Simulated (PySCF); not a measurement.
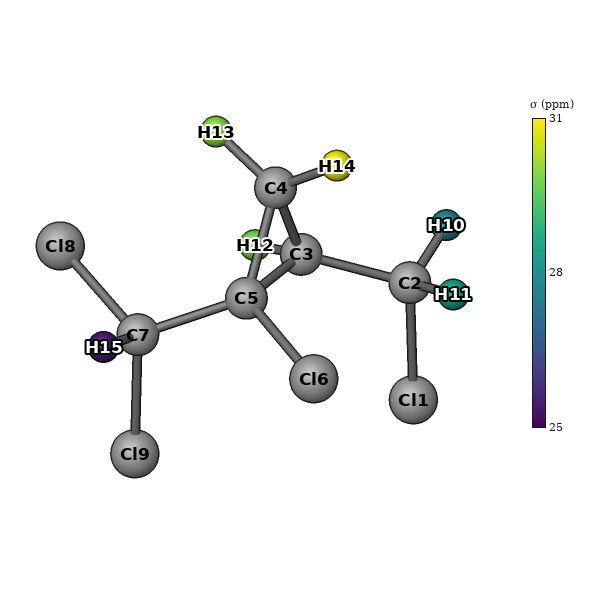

Atoms are coloured by their isotropic NMR shieldings (H only, the others grey). The geometry was computed by an optimisation with GFN2-xTB. No frequency run is at hand to confirm it as a minimum. Level of theory: GIAO PBE0/pcSseg-1 NMR shielding, non-relativistic, gas phase (PySCF 2.14.0).

Give the isotropic NMR shieldings of the H atoms atom by atom.

```json
{"atom": "H10", "σ (ppm)": "27.59"}
{"atom": "H11", "σ (ppm)": "28.28"}
{"atom": "H12", "σ (ppm)": "29.75"}
{"atom": "H13", "σ (ppm)": "29.94"}
{"atom": "H14", "σ (ppm)": "30.86"}
{"atom": "H15", "σ (ppm)": "25.49"}
```

The PBE0/pcSseg-1 NMR shielding run behind this (15 atoms in its input) took 43 s of wall time on one thread (processor not recorded).
